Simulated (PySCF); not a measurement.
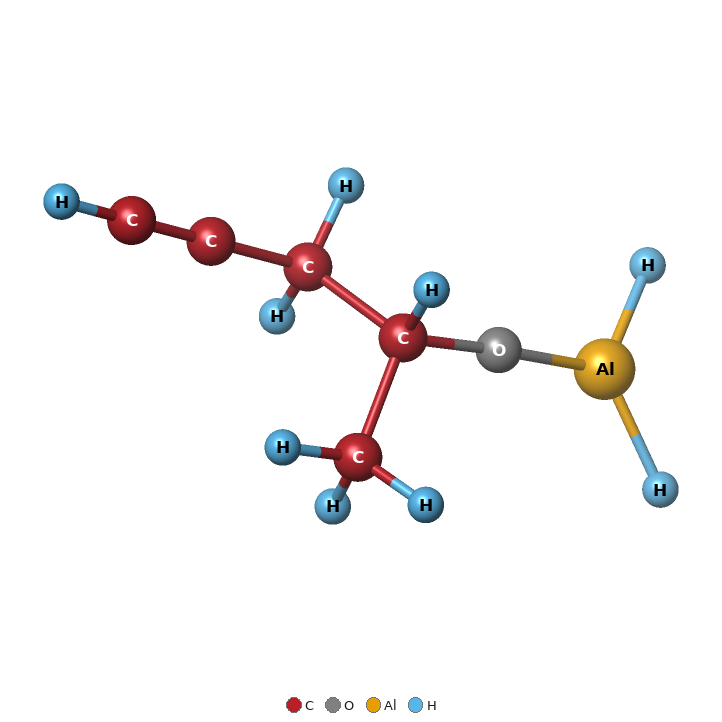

The computed structure is the end point of a GFN2-xTB optimisation. No frequency run is at hand to confirm it as a minimum. Method: B3LYP/def2-SVPD, gas phase (PySCF 2.14.0). Excitations: vertical, linear response.

What does the calculation give?

The species is C5H9AlO (`C#CC[C@@H](C)[O][AlH2]`).
- dipole moment: 0.55 D
- HOMO energy (Kohn–Sham orbital): −7.38 eV
- LUMO energy (Kohn–Sham orbital): −1.11 eV
- HOMO–LUMO gap: 6.27 eV
- mean static polarisability: 89.3 bohr³
- lowest vertical singlet excitation: 5.23 eV
- its oscillator strength: 0.001
- brightest of the 8 lowest singlets: 6.48 eV
- its oscillator strength: 0.06

The geometry is semi-empirical. Around Al such bond lengths and angles can be off by a tenth of an ångström or more and by several degrees, and values that hang on the shape move with them.

The TDDFT B3LYP/def2-SVPD run behind this (16 atoms in its input) took 73 s of wall time on one thread of Arm Neoverse N1, with a peak memory of 0.87 GiB. The host was shared with other jobs.
